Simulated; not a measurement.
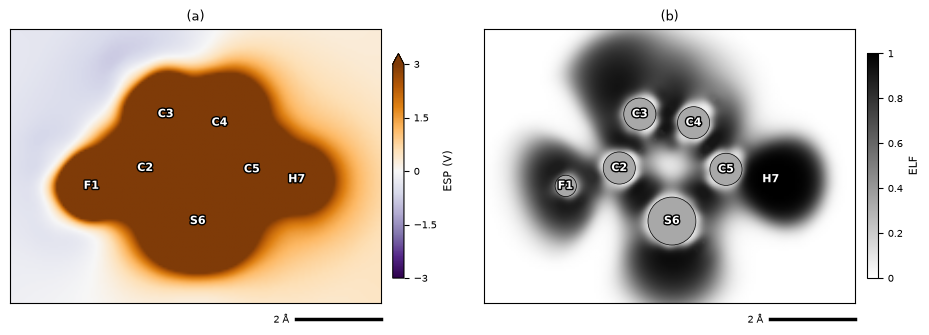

Figure 1: C4HFS. (a) molecular electrostatic potential; (b) electron localisation function on the molecular plane. Grey discs cover the atomic cores in the ELF map.

Geometry: PBE0-D4/def2-TZVP.

These are results of RKS PBE0-D4/def2-TZVPP, not measurements.

Input

```
crystal:
  periodic: [false, false, false]
  atoms:
    - {symbol: F, position_ang: [-0.362500, -1.451982, 1.978409]}
    - {symbol: C, position_ang: [-0.146057, -0.829411, 0.829691]}
    - {symbol: C, position_ang: [0.093753, -1.350686, -0.395882]}
    - {symbol: C, position_ang: [0.222636, -0.296480, -1.106669]}
    - {symbol: C, position_ang: [0.162025, 1.007527, -0.842825]}
    - {symbol: S, position_ang: [-0.168695, 0.923065, 0.878754]}
    - {symbol: H, position_ang: [0.259938, 1.929965, -1.387080]}
basis:
  gaussian: {orbitals: def2-TZVPP}
hamiltonian: {xc: pbe0, dispersion: d4}
output: {orbitals: {seedname: orbitals}}
```

Launched as:

```sh
dft run in.yaml --threads 2 --pin off --events-out ev --progress --plain --max-ram 4352MiB
```

Describe what can be read from this map.

Answer.
- The plane passes through F, C, S and H nuclei.
- C–C (1.28 Å): the ELF peaks at about 0.90 between the atoms: a multiple bond.
- C–F (1.32 Å): the ELF peaks at about 0.85 between the atoms: a polar covalent bond.
- C–S (1.75 Å): the ELF peaks at about 0.95 between the atoms, as expected for a covalent bond.
- C–H (1.08 Å): the ELF climbs to about 1 towards the hydrogen, as it does in any bond to H (a covalent bond by its length).
- C–C (1.33 Å): the ELF peaks at about 0.90 between the atoms (a multiple bond).
- The ELF also peaks beside S6, F1 and C3, away from the bonds: lone-pair regions.
- Outside the dense part of the molecule the potential is most negative (−0.8 V) near C3.

Time and hardware: the PBE0-D4/def2-TZVPP single point behind this (7 atoms in its input) needed 4.4 s (wall time) on 2 threads of Arm Neoverse V1. The host was shared, and the program was a development build.
